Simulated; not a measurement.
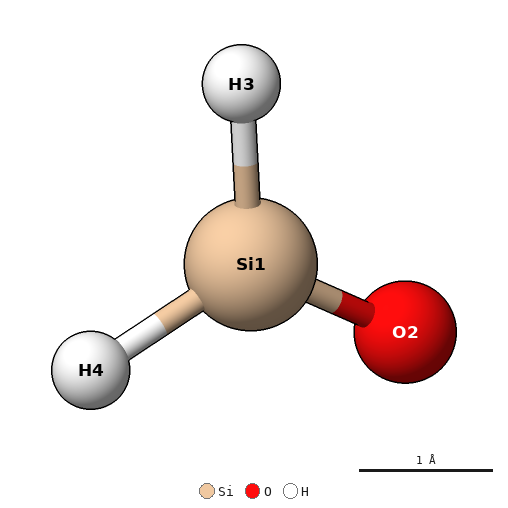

The view is orthographic, and the bar gives the scale. The computed structure is the end point of a PBE0-D4/def2-TZVP optimisation.

Write Cartesian coordinates in Å in the frame of the picture: x to the right, y up, z towards the viewer, origin at the mean of the atomic positions.

```xyz
4
H2OSi
Si   0.03  -0.01  -0.02
O    1.20  -0.53  -0.84
H   -0.04   1.35   0.56
H   -1.18  -0.81   0.30
```

Timing: the PBE0-D4/def2-TZVP relaxation behind this (4 atoms in its input) took 3.7 s (wall time) on 2 threads of Arm Neoverse V1. The host was shared with other jobs. The program was a development build.
